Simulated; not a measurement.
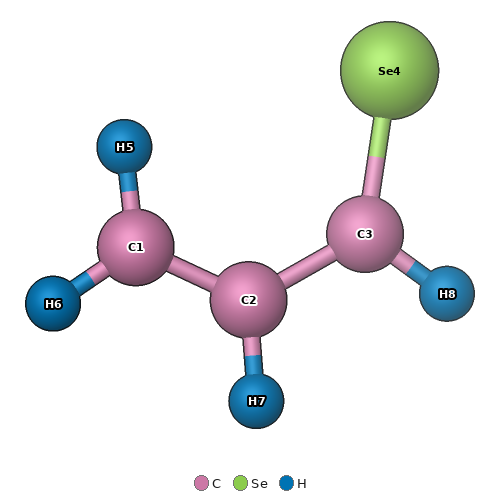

The system is C3H4Se, SMILES C=CC=[Se]; the picture shows the reference structure. 
- Coordinates scanned: (1) dihedral H5–C1–C2–C3; (2) dihedral C1–C2–C3–Se4.
- Nothing is relaxed (all other coordinates rigid).
- Grid: 12 × 12 points; 74 points were computed and 70 follow by symmetry.
- Points are written as (first, second).
- Energies: kJ/mol, counted from the relaxed molecule at the same level.
- Energies and slopes of some neighbouring points disagree (a jump in structure or state, or too coarse a mesh). The dihedral twists a double bond; near 90° a spin-restricted reference is unreliable.
- The calculation used RKS B3LYP-D4/def2-TZVP.

Its coordinates:

```yaml
atoms:
  - { symbol: C, position_ang: [-0.0571, 1.2465, 0.0953] }
  - { symbol: C, position_ang: [0.4051, 0.0198, 0.3659] }
  - { symbol: C, position_ang: [-0.0626, -1.2111, -0.2366] }
  - { symbol: Se, position_ang: [-1.3342, -1.4283, -1.4584] }
  - { symbol: H, position_ang: [-0.8491, 1.3972, -0.6278] }
  - { symbol: H, position_ang: [0.3486, 2.1175, 0.5917] }
  - { symbol: H, position_ang: [1.2003, -0.0917, 1.0971] }
  - { symbol: H, position_ang: [0.4410, -2.1068, 0.1169] }
```

Range: dihedral H5–C1–C2–C3 from −180 to 150°; dihedral C1–C2–C3–Se4 from −180 to 150°.

Question: Predict the map.

Answer: The lowest grid point is at (0°, −180°), −9 kJ/mol from the relaxed molecule at the same level. The same energy is found at (−180°, −180°). Some other grid points that lie below all their computed neighbours, which need not make them true minima: (0°, 0°) (9 kJ/mol higher); (−180°, 0°) (10 kJ/mol higher). The highest grid point, (−90°, −90°), lies 429 kJ/mol above the lowest.

| dihedral C1–C2–C3–Se4 ↓, dihedral H5–C1–C2–C3 → | −180 | −150 | −120 | −90 | −60 | −30 | 0 | 30 | 60 | 90 | 120 | 150 |
| --- | --- | --- | --- | --- | --- | --- | --- | --- | --- | --- | --- | --- |
| 150 | 2 | 39 | 151 | 315 | 169 | 47 | 2 | 39 | 151 | 315 | 169 | 47 |
| 120 | 25 | 65 | 186 | 365 | 200 | 70 | 25 | 65 | 186 | 365 | 200 | 70 |
| 90 | 33 | 81 | 216 | 420 | 208 | 75 | 33 | 81 | 216 | 420 | 208 | 75 |
| 60 | 19 | 65 | 195 | 385 | 189 | 61 | 19 | 65 | 195 | 385 | 189 | 61 |
| 30 | 4 | 43 | 157 | 325 | 166 | 46 | 4 | 43 | 157 | 325 | 166 | 46 |
| 0 | 0 | 39 | 149 | 305 | 149 | 39 | 0 | 39 | 149 | 305 | 149 | 39 |
| −30 | 4 | 46 | 166 | 325 | 157 | 43 | 4 | 46 | 166 | 325 | 157 | 43 |
| −60 | 19 | 61 | 189 | 385 | 195 | 65 | 19 | 61 | 189 | 385 | 195 | 65 |
| −90 | 33 | 75 | 208 | 420 | 216 | 81 | 33 | 75 | 208 | 420 | 216 | 81 |
| −120 | 25 | 70 | 200 | 365 | 186 | 65 | 25 | 70 | 200 | 365 | 186 | 65 |
| −150 | 2 | 47 | 169 | 315 | 151 | 39 | 2 | 47 | 169 | 315 | 151 | 39 |
| −180 | −9 | 30 | 144 | 310 | 144 | 30 | −9 | 30 | 144 | 310 | 144 | 30 |

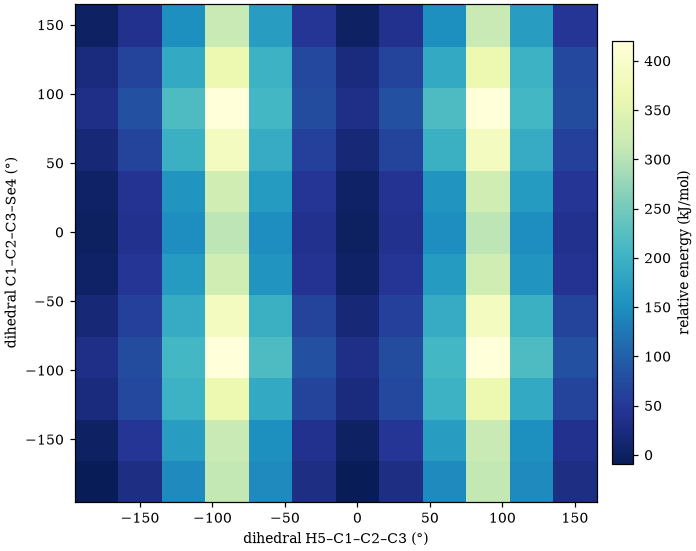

In the figure: one coloured cell a grid point.

Time for the 74 points that were run: 12 min on 1 thread of Arm Neoverse V2, with other jobs on the host.
